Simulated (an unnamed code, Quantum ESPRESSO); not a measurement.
# Mode couplings of W (Im-3m) in a second program

Wanted: phonons, linewidths and couplings of W (Im-3m) from a second program.

Calculated with the unnamed code and Quantum ESPRESSO 7.5; DFT PBE, scalar-relativistic, plane waves, PAW; PAW set soft_1, in the first sound run; inputs show where later runs differ.

## 1. The structure

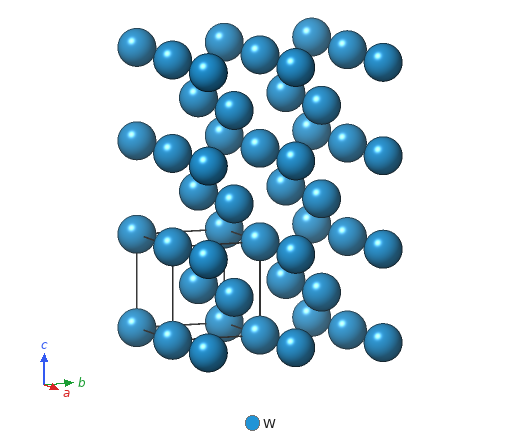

The cell as given, slightly off an axis (tungsten blue). 2×2×3 cells are drawn. This picture shows the conventional cell, with its axes. Some periodic images of atoms are drawn too.

## 2. Relaxation

Lattice constant and positions set the bands and the force constants, so the cell is relaxed first.

File input.yaml:

```yaml
crystal:
  lattice:
    - [-1.582345, 1.582345, 1.582345]
    - [1.582345, -1.582345, 1.582345]
    - [1.582345, 1.582345, -1.582345]
  atoms:
    - { symbol: W, position: [0.0, 0.0, 0.0] }
kpoints:
  mp_grid: { grid: [14, 14, 14] }
hamiltonian:
  xc: pbe
  pseudopotentials: { kind: paw, paw: { folder: soft_1 } }
scf:
  occupations: { method: gaussian, width: 0.1 }
output:
  forces: true
  stress: true
  eigenvalues: true
relax:
  adjacent_minimum: "off"
  f_tol: 0.005
  max_steps: 80
  cell: { stress_tol: 0.05 }
```

Launch:

```sh
> dft run input.yaml --threads 4 --pin off --max-ram 12288MiB --backend cpu --events-out ev --progress --plain --runs-dir out
```

Numbers of over 12 decimals in the logs are rounded to 6 here.

What it wrote:

```text
[the first part of the log is left out]
  E_local      = -554.502362  (includes V_loc(G=0)·N_el)
  E_nonlocal   = -25.537382
  E_hartree    = 230.881039
  E_xc         = -267.418813
  E_vxc        = -230.968383  (∫ρ·V_xc dr)
  E_paw        = -8577.756749  (= ΣΔE_a)
  E_vpaw       = -162.367890  (= ΣTr[D̂ρ^β])
  E_aug_tail   = 0.000148  (compensation charges beyond the density's cutoff)
  E_ewald      = -1612.252977
  E_smearing   = -0.003710  (= −TS)
  E_closure    = 0.000000  (closes the sum)
  Σ components = -10385.915295   (vs F -10385.915295, Δ=0.00e0)
--- Forces (eV/Å), atoms counted from 1 ---
  atom   1  W     -0.00000000    -0.00000000     0.00000000
  max |Σ_I F_I| component: 8.01e-32 eV/Å
--- Stress (GPa, compression-positive) ---
       -0.009884      -0.000000       0.000000
       -0.000000      -0.009884       0.000000
       -0.000000      -0.000000      -0.009884
  P = ⅓ Tr σ = -0.0099 GPa (-0.099 kbar)
--- Band table (eV; the first three rows and the last of 104) ---
  k-point 0: bands = ["-52.2365", "-15.8311", "-15.8311", "-15.8311", "12.4026", "20.7233", "20.7233", "20.7233", "24.1404", "24.1404", "36.3976"]
  k-point 1: bands = ["-52.2304", "-15.8958", "-15.8514", "-15.8314", "12.6437", "20.5789", "20.6894", "20.9565", "23.9169", "24.1435", "36.5970"]
  k-point 2: bands = ["-52.2133", "-16.0743", "-15.9078", "-15.8322", "13.3227", "20.1990", "20.5256", "21.6434", "23.5381", "24.1702", "37.0112"]
  k-point 103: bands = ["-52.0206", "-16.6826", "-16.6826", "-16.6826", "16.2492", "16.2492", "26.9539", "26.9539", "26.9539", "30.0267", "30.0267"]
--- Relaxed structure (4 steps of the walk, 3 accepted, 1 SCFs on fresh bases) ---
  F+E_penalty+E_count = -10385.91529478 eV   max|allowed force component| = 0.000e0 eV/Å   (the final SCF, on the basis selected at the relaxed cell)
  cell:  # Å, volume = 16.1597 Å³
    - [-1.592666, 1.592666, 1.592666]
    - [1.592666, -1.592666, 1.592666]
    - [1.592666, 1.592666, -1.592666]
  atoms:
    - { symbol: W, position: [0.0, 0.0, 0.0] }
```

The job ended after 1.4 s (4 threads of Intel Xeon Platinum 8559C (Emerald Rapids), shared host; peak memory 0.35 GiB).

The steps of the relaxation:

| step | energy less that of the first step (eV) | largest force component (eV/Å) | pressure (GPa) | volume (Å³) |
| --- | --- | --- | --- | --- |
| 1 | 0.0000 | 0.0000 | 6.12 | 15.85 |
| 2 | 0.0346 | 0.0000 | -14.17 | 17.02 |
| 3 | -0.0056 | 0.0000 | -0.46 | 16.18 |
| 4 | -0.0057 | 0.0000 | -0.01 | 16.16 |
| 5 | -0.0059 | 0.0000 | -0.01 | 16.16 |

The log counts 1 steps on a newly chosen plane-wave basis, not all of them marked here; energy and pressure can jump at such steps. Relaxation step 2 was tried and not accepted.

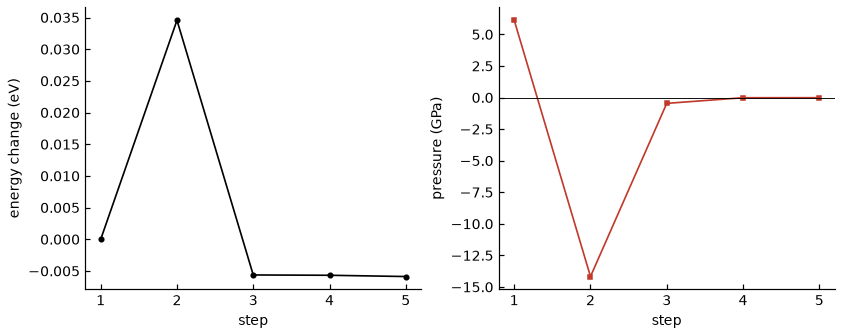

Energy and pressure along the relaxation.

| conventional cell, symmetrised | before | after | change |
| --- | --- | --- | --- |
| a (Å) | 3.165 | 3.185 | +0.7 % |
| b (Å) | 3.165 | 3.185 | +0.7 % |
| c (Å) | 3.165 | 3.185 | +0.7 % |
| volume (Å³/atom) | 15.85 | 16.16 | +2.0 % |

The relaxed structure:

```
W
1.0
    -1.59267    1.59267    1.59267
     1.59267   -1.59267    1.59267
     1.59267    1.59267   -1.59267
W
1
Direct
  0.00000 0.00000 0.00000
```

This step gave:

* pressure: -0.009884 GPa
* volume per atom: 16.16 Å³/atom
* metallic on mesh: yes
* gap on the k-mesh: 0 eV

The largest force is now zero by symmetry and the largest stress component 0.0099 GPa.

## 3. Second program, ground state

ph.x needs a tightly converged ground state on the same k mesh; the cell is that of the step before.

This step: DFT PBE, scalar-relativistic, plane waves, GBRV ultrasoft pseudopotentials (Quantum ESPRESSO 7.5).

File pw.in:

```
&CONTROL
  calculation = 'scf'
  prefix      = 'x'
  outdir      = './tmp'
  pseudo_dir  = './pseudo'
  tprnfor     = .true.
  tstress     = .true.
/
&SYSTEM
  ibrav       = 0
  nat         = 1
  ntyp        = 1
  ecutwfc     = 45.0
  ecutrho     = 360.0
  occupations = 'smearing'
  smearing    = 'fd'
  degauss     = 0.00734986
  nbnd        = 14
/
&ELECTRONS
  conv_thr    = 1.0d-11
  mixing_beta = 0.5
/
ATOMIC_SPECIES
 W     183.8400  W.upf
CELL_PARAMETERS angstrom
    -1.592665629    1.592665629    1.592665629
     1.592665629   -1.592665629    1.592665629
     1.592665629    1.592665629   -1.592665629
ATOMIC_POSITIONS crystal
 W      0.000000000   0.000000000   0.000000000
K_POINTS automatic
 12 12 12 0 0 0
```

Launch:

```sh
> OMP_NUM_THREADS=1 mpirun -n 4 pw.x -nk 4 -in pw.in > pw.x.log
```

What it wrote:

```text
Program PWSCF v.7.5

     This program is part of the open-source Quantum ESPRESSO suite
     for quantum simulation of materials; please cite
         "P. Giannozzi et al., J. Phys.:Condens. Matter 21 395502 (2009);
         "P. Giannozzi et al., J. Phys.:Condens. Matter 29 465901 (2017);
         "P. Giannozzi et al., J. Chem. Phys. 152 154105 (2020);
     in publications or presentations arising from this work. More details at

     Message from routine setup:
     using ibrav=0 with symmetry is DISCOURAGED, use correct ibrav instead

     G-vector sticks info
     --------------------
     sticks:   dense  smooth     PW     G-vecs:    dense   smooth      PW
     Sum         735     367    151                12623     4417    1157

     Using Slab Decomposition

     bravais-lattice index     =            0
     lattice parameter (alat)  =       5.2130  a.u.
     unit-cell volume          =     109.0512 (a.u.)^3
     number of atoms/cell      =            1
     number of atomic types    =            1
     number of electrons       =        14.00
     number of Kohn-Sham states=           14
     kinetic-energy cutoff     =      45.0000  Ry
     charge density cutoff     =     360.0000  Ry
     scf convergence threshold =      1.0E-11
     mixing beta               =       0.5000
     number of iterations used =            8  plain     mixing
     Exchange-correlation= SLA  PW   PBE  PBE
                           (   1   4   3   4   0   0   0)

     celldm(1)=   5.212957  celldm(2)=   0.000000  celldm(3)=   0.000000
     celldm(4)=   0.000000  celldm(5)=   0.000000  celldm(6)=   0.000000

     crystal axes: (cart. coord. in units of alat)
               a(1) = (  -0.577350   0.577350   0.577350 )
               a(2) = (   0.577350  -0.577350   0.577350 )
               a(3) = (   0.577350   0.577350  -0.577350 )

     reciprocal axes: (cart. coord. in units 2 pi/alat)
               b(1) = ( -0.000000  0.866025  0.866025 )
               b(2) = (  0.866025 -0.000000  0.866025 )
               b(3) = (  0.866025  0.866025  0.000000 )

     PseudoPot. # 1 for W  read from file:
     ./pseudo/W.upf
     Pseudo is Ultrasoft + core correction, Zval = 14.0
     Using radial grid of  923 points,  8 beta functions with:
                l(1) =   0
                l(2) =   0
                l(3) =   0
                l(4) =   1
                l(5) =   1
                l(6) =   2
                l(7) =   2
                l(8) =   3
     Q(r) pseudized with  6 coefficients,  rinner =    1.350   1.350   1.350
                                                       1.350   1.350   1.350
                                                       1.350

     atomic species   valence    mass     pseudopotential
     W                14.00   183.84000     W ( 1.00)

     48 Sym. Ops., with inversion, found

   Cartesian axes

     site n.     atom                  positions (alat units)
         1        W      tau(   1) = (   0.0000000   0.0000000   0.0000000  )

     number of k points=    72  Fermi-Dirac smearing, width (Ry)=  0.0073
                       cart. coord. in units 2pi/alat
        k(    1) = (   0.0000000   0.0000000   0.0000000), wk =   0.0011574
        k(    2) = (   0.0721688   0.0721688   0.0000000), wk =   0.0138889
        k(    3) = (   0.1443376   0.1443376   0.0000000), wk =   0.0138889
        k(    4) = (   0.2165064   0.2165064   0.0000000), wk =   0.0138889
        k(    5) = (   0.2886751   0.2886751   0.0000000), wk =   0.0138889
        k(    6) = (   0.3608439   0.3608439   0.0000000), wk =   0.0138889
        k(    7) = (  -0.4330127  -0.4330127   0.0000000), wk =   0.0069444
        k(    8) = (   0.1443376   0.0721688   0.0721688), wk =   0.0277778
        k(    9) = (   0.2165064   0.1443376   0.0721688), wk =   0.0555556
        k(   10) = (   0.2886751   0.2165064   0.0721688), wk =   0.0555556
        k(   11) = (   0.3608439   0.2886751   0.0721688), wk =   0.0555556
        k(   12) = (   0.4330127   0.3608439   0.0721688), wk =   0.0555556
        k(   13) = (   0.2886751   0.1443376   0.1443376), wk =   0.0277778
        k(   14) = (   0.3608439   0.2165064   0.1443376), wk =   0.0555556
        k(   15) = (   0.4330127   0.2886751   0.1443376), wk =   0.0555556
        k(   16) = (   0.5051815   0.3608439   0.1443376), wk =   0.0277778
[...]
k(   65) = (  -0.7216878  -0.1443376  -0.1443376), wk =   0.0092593
        k(   66) = (  -0.0000000  -0.0000000   0.5773503), wk =   0.0069444
        k(   67) = (   0.0000000  -0.0721688   0.6495191), wk =   0.0277778
        k(   68) = (  -0.8660254  -0.1443376  -0.1443376), wk =   0.0138889
        k(   69) = (  -0.7938566  -0.0721688  -0.1443376), wk =   0.0277778
        k(   70) = (   0.0000000   0.0000000   0.7216878), wk =   0.0069444
        k(   71) = (  -0.8660254  -0.0721688  -0.0721688), wk =   0.0138889
        k(   72) = (  -0.8660254  -0.8660254  -0.8660254), wk =   0.0011574

     Dense  grid:    12623 G-vectors     FFT dimensions: (  32,  32,  32)

     Smooth grid:     4417 G-vectors     FFT dimensions: (  24,  24,  24)

     Initial potential from superposition of free atoms

     starting charge      13.8997, renormalised to      14.0000

     negative rho (up, down):  6.437E-02 0.000E+00
     Starting wfcs are   13 randomized atomic wfcs +    1 random wfcs

     Self-consistent Calculation

     iteration #  1     ecut=    45.00 Ry     beta= 0.50
     Davidson diagonalization with overlap
     ethr =  1.00E-02,  avg # of iterations =  3.9

     Threshold (ethr) on eigenvalues was too large:
     Diagonalizing with lowered threshold

     Davidson diagonalization with overlap
     ethr =  4.14E-04,  avg # of iterations =  1.2

     negative rho (up, down):  6.579E-02 0.000E+00

     total energy              =    -159.13538704 Ry
     estimated scf accuracy    <       0.05858174 Ry

     iteration #  2     ecut=    45.00 Ry     beta= 0.50
     Davidson diagonalization with overlap
     ethr =  4.18E-04,  avg # of iterations =  1.8

     negative rho (up, down):  6.744E-02 0.000E+00

     total energy              =    -159.14147766 Ry
     estimated scf accuracy    <       0.00323722 Ry

     iteration #  3     ecut=    45.00 Ry     beta= 0.50
     Davidson diagonalization with overlap
     ethr =  2.31E-05,  avg # of iterations =  1.8

     negative rho (up, down):  6.837E-02 0.000E+00

     total energy              =    -159.14182129 Ry
     estimated scf accuracy    <       0.00029551 Ry

[...]
k =-0.4330-0.4330 0.0000 (   546 PWs)   bands (ev):

   -51.9076 -16.8295 -16.0164 -15.6285  16.0335  18.7090  22.7968  24.2812
    25.2403  28.1709  32.9481  33.6085  38.6603  44.0790

          k = 0.1443 0.0722 0.0722 (   563 PWs)   bands (ev):

   -52.0073 -15.8706 -15.6798 -15.6444  13.5879  20.5385  20.6575  21.9766
    23.6993  24.5029  37.3658  38.1724  38.4747  43.9412

          k = 0.2165 0.1443 0.0722 (   565 PWs)   bands (ev):

   -51.9807 -16.1296 -15.7689 -15.6541  14.6569  20.0085  20.2826  23.2185
    23.4837  24.6998  37.6098  38.7840  39.7384  43.2281

          k = 0.2887 0.2165 0.0722 (   560 PWs)   bands (ev):

   -51.9499 -16.4144 -15.8812 -15.6576  15.7510  19.4471  20.1568  23.6990
    24.9017  24.9635  36.1775  37.5069  41.6183  42.7165

          k = 0.3608 0.2887 0.0722 (   560 PWs)   bands (ev):

   -51.9232 -16.6524 -15.9786 -15.6601  16.2515  19.0229  20.8981  24.1214
    25.1372  26.8431  34.4184  35.3479  40.4057  44.1805

          k = 0.4330 0.3608 0.0722 (   554 PWs)   bands (ev):

   -51.9076 -16.7862 -16.0340 -15.6615  16.2786  18.7979  22.0123  24.2156
    25.4392  28.3173  32.8588  34.2111  38.6771  44.2559

          k = 0.2887 0.1443 0.1443 (   560 PWs)   bands (ev):

   -51.9541 -16.3517 -15.8547 -15.6964  15.7646  19.6390  19.8014  23.3869
    24.8177  25.0594  36.7954  38.3988  40.4925  41.6393

          k = 0.3608 0.2165 0.1443 (   558 PWs)   bands (ev):

   -51.9273 -16.5488 -15.9826 -15.7154  16.6812  19.1961  19.9117  23.6853
    25.1946  26.8292  34.8596  37.2132  39.5814  41.8960

          k = 0.4330 0.2887 0.1443 (   554 PWs)   bands (ev):

   -51.9077 -16.6815 -16.0897 -15.7231  16.9190  18.9725  20.6886  24.0619
    25.3570  28.7583  32.8090  35.6192  38.4270  43.6347

          k = 0.5052 0.3608 0.1443 (   550 PWs)   bands (ev):

   -51.9004 -16.7279 -16.1306 -15.7252  16.9013  18.9021  21.2055  24.0989
    25.6269  29.7164  31.7117  35.0063  37.9462  43.9896

          k = 0.4330 0.2165 0.2165 (   553 PWs)   bands (ev):

[...]
k =-0.0000-0.0000 0.1443 (   567 PWs)   bands (ev):

[...]
k = 0.0000-0.0722 0.2165 (   572 PWs)   bands (ev):

[...]
k = 0.0000-0.1443 0.2887 (   566 PWs)   bands (ev):

[...]
k = 0.0722-0.0722 0.2887 (   565 PWs)   bands (ev):

[...]
k =-0.0000-0.2165 0.3608 (   557 PWs)   bands (ev):

[...]
k = 0.0722-0.1443 0.3608 (   564 PWs)   bands (ev):

[...]
k = 0.0000-0.2887 0.4330 (   551 PWs)   bands (ev):

[...]
k = 0.0722-0.2165 0.4330 (   555 PWs)   bands (ev):

[...]
k = 0.1443-0.1443 0.4330 (   560 PWs)   bands (ev):

[...]
k =-0.8660-0.3608-0.3608 (   548 PWs)   bands (ev):

[...]
k =-0.7939-0.2887-0.3608 (   555 PWs)   bands (ev):

[...]
k =-0.7217-0.2165-0.3608 (   558 PWs)   bands (ev):

[...]
k =-0.7217-0.2887-0.2887 (   558 PWs)   bands (ev):

[...]
k =-0.6495-0.2165-0.2887 (   561 PWs)   bands (ev):

[...]
k = 0.2887 0.2887 0.2887 (   559 PWs)   bands (ev):

[...]
k = 0.3608 0.3608 0.2887 (   551 PWs)   bands (ev):

[...]
k = 0.4330 0.4330 0.2887 (   552 PWs)   bands (ev):

[...]
k = 0.0000 0.0000 0.2887 (   555 PWs)   bands (ev):

[...]
k = 0.4330 0.3608 0.3608 (   542 PWs)   bands (ev):

[...]
k = 0.0000-0.0722 0.3608 (   562 PWs)   bands (ev):

[...]
k =-0.0000-0.1443 0.4330 (   561 PWs)   bands (ev):

[...]
k = 0.0722-0.0722 0.4330 (   562 PWs)   bands (ev):

[...]
k = 0.0000-0.2165 0.5052 (   556 PWs)   bands (ev):

[...]
k = 0.0722-0.1443 0.5052 (   557 PWs)   bands (ev):

[...]
k =-0.8660-0.2887-0.2887 (   562 PWs)   bands (ev):

[...]
k =-0.7939-0.2165-0.2887 (   554 PWs)   bands (ev):

[...]
k =-0.7217-0.1443-0.2887 (   555 PWs)   bands (ev):

[...]
k =-0.7217-0.2165-0.2165 (   555 PWs)   bands (ev):

[...]
k = 0.4330 0.4330 0.4330 (   544 PWs)   bands (ev):

[...]
k = 0.0000 0.0000 0.4330 (   570 PWs)   bands (ev):

[...]
k =-0.0000-0.0722 0.5052 (   554 PWs)   bands (ev):

[...]
k = 0.0000-0.1443 0.5774 (   557 PWs)   bands (ev):

[...]
k = 0.0722-0.0722 0.5774 (   558 PWs)   bands (ev):

[...]
k =-0.8660-0.2165-0.2165 (   552 PWs)   bands (ev):

[...]
k =-0.7939-0.1443-0.2165 (   550 PWs)   bands (ev):

[...]
k =-0.7217-0.1443-0.1443 (   541 PWs)   bands (ev):

   -51.8477 -16.4977 -16.4977 -16.1117  17.6984  17.6984  21.2919  25.5742
[...]
k =-0.0000-0.0000 0.5774 (   558 PWs)   bands (ev):

   -51.8640 -16.4241 -16.2537 -16.2537  17.7594  17.8640  23.0814  23.0814
[...]
k = 0.0000-0.0722 0.6495 (   550 PWs)   bands (ev):

   -51.8456 -16.5133 -16.3316 -16.2771  17.3438  17.5592  23.4825  23.6223
[...]
k =-0.8660-0.1443-0.1443 (   546 PWs)   bands (ev):

   -51.8389 -16.5618 -16.3597 -16.2689  17.1618  17.4568  23.5022  23.6782
    27.4390  29.9606  31.5716  33.8526  41.2360  43.2148

          k =-0.7939-0.0722-0.1443 (   547 PWs)   bands (ev):

   -51.8336 -16.5140 -16.4347 -16.2933  17.0663  17.1858  23.4900  25.3489
    26.6598  29.8917  32.2449  32.8461  40.8752  43.8082

          k = 0.0000 0.0000 0.7217 (   542 PWs)   bands (ev):

   -51.8284 -16.4674 -16.4112 -16.4112  16.8497  16.9894  25.2630  25.2630
    26.5961  28.4499  32.9382  32.9382  39.5647  44.0548

          k =-0.8660-0.0722-0.0722 (   550 PWs)   bands (ev):

   -51.8221 -16.4948 -16.4406 -16.4160  16.6941  16.7468  25.7246  25.8360
    27.2730  30.2162  30.8929  31.7271  39.1757  44.3326

          k =-0.8660-0.8660-0.8660 (   586 PWs)   bands (ev):

   -51.8159 -16.4710 -16.4710 -16.4710  16.5038  16.5038  27.2128  27.2128
    27.2128  30.2673  30.2673  30.2673  37.9387  44.9065

     the Fermi energy is    22.1030 ev

!    total energy              =    -159.14183726 Ry
     estimated scf accuracy    <          3.3E-12 Ry
     smearing contrib. (-TS)   =      -0.00116358 Ry
     internal energy E=F+TS    =    -159.14067368 Ry

     The total energy is F=E-TS. E is the sum of the following terms:
     one-electron contribution =     -15.31880637 Ry
     hartree contribution      =      15.91323382 Ry
     xc contribution           =     -41.23669292 Ry
     ewald contribution        =    -118.49840821 Ry

     convergence has been achieved in   9 iterations

     negative rho (up, down):  6.811E-02 0.000E+00

     Forces acting on atoms (cartesian axes, Ry/au):

     atom    1 type  1   force =     0.00000000    0.00000000    0.00000000

     Total force =     0.000000     Total SCF correction =     0.000000

     Computing stress (Cartesian axis) and pressure

     negative rho (up, down):  6.811E-02 0.000E+00
          total   stress  (Ry/bohr**3)                   (kbar)     P=      -20.97
  -0.00014254   0.00000000   0.00000000          -20.97        0.00        0.00
   0.00000000  -0.00014254   0.00000000            0.00      -20.97        0.00
   0.00000000   0.00000000  -0.00014254            0.00        0.00      -20.97

     Writing all to output data dir ./tmp/x.save/ :
     XML data file, charge density, pseudopotentials, collected wavefunctions

   JOB DONE.
```

Numbers from this step:

- pressure: -2.097 GPa

With these potentials, mesh and smearing the cell is at -2.1 GPa, so it is not at its own rest, or the cutoff leaves a Pulay stress.

[end of part 1 of 5]

[Logs are printed without paths, hosts, clocks, repeated set-up lines and the standing remarks that a program may print on its own settings, such as how far it seeks lower states.]

[Hosts, paths, dates, database ids (printed as entryN), source tags and the programs' standing remarks are cut or masked in the printed files.]
